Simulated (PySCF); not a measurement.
The calculation's input:

```
{"job": {"kind": "nmr", "xc": "PBE0", "basis": "pcSseg-1"}, "charge": 0, "multiplicity": 1}
C     -2.047030    -1.582187     0.125504
O     -1.408581    -0.315361     0.113161
C     -0.080618    -0.331134    -0.008161
N      0.562591    -1.478582    -0.110619
N      1.870255    -1.475392    -0.229574
C      2.498792    -0.330126    -0.242288
N      1.931586     0.877917    -0.143371
C      0.625438     0.907015    -0.023667
C     -0.083262     2.207613     0.092684
H     -1.686526    -2.183904     0.961991
H     -3.110099    -1.377883     0.229565
H     -1.847404    -2.120443    -0.802971
H      3.573890    -0.358727    -0.341178
H     -0.637657     2.241655     1.029017
H      0.635085     3.020798     0.055506
H     -0.804059     2.307684    -0.717008
```

Launched as:

```sh
OMP_NUM_THREADS=1 python probes_run.py task.json out
```

Geometry: GFN2-xTB.

These are results of PySCF 2.14.0, PBE0/pcSseg-1, SCF density, gas phase, non-relativistic, not measurements.

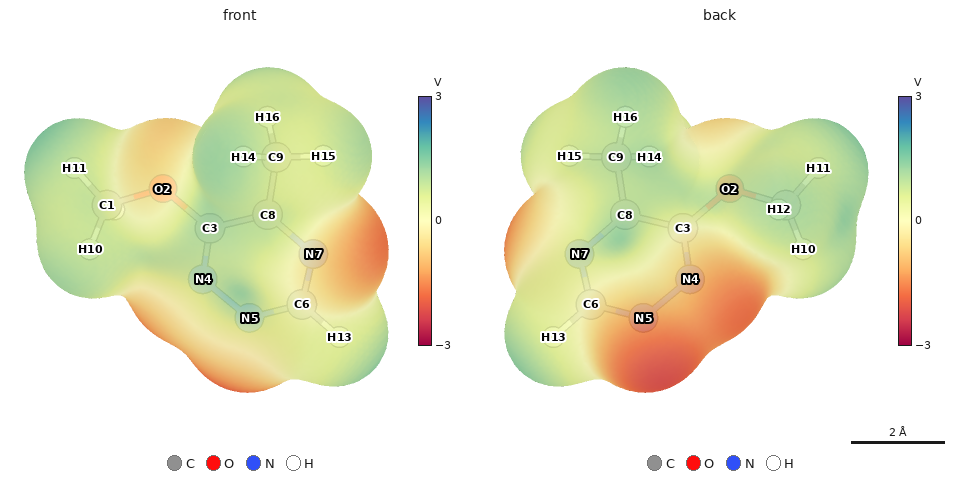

C₅H₇N₃O (SMILES COc1nncnc1C). The electrostatic potential painted on the density surface at 0.004 e/bohr³, seen from the front and from behind; the colour scale runs from red (negative) to blue (positive).

Question: Describe the electrostatic potential map.

Answer: The most negative region (about −2.2 V) lies over N5, the most positive (about +1.4 V) over H11. N5 is a likely acceptor of a hydrogen bond.

Question: What dipole moment does the calculation give?

Answer: Its dipole moment is 2.76 D.

The PBE0/pcSseg-1 NMR shielding run behind this (16 atoms in its input) took 1.9 min of wall time on one thread of AMD EPYC, with a peak memory of 0.84 GiB. The host was shared with other jobs, which can slow a run.
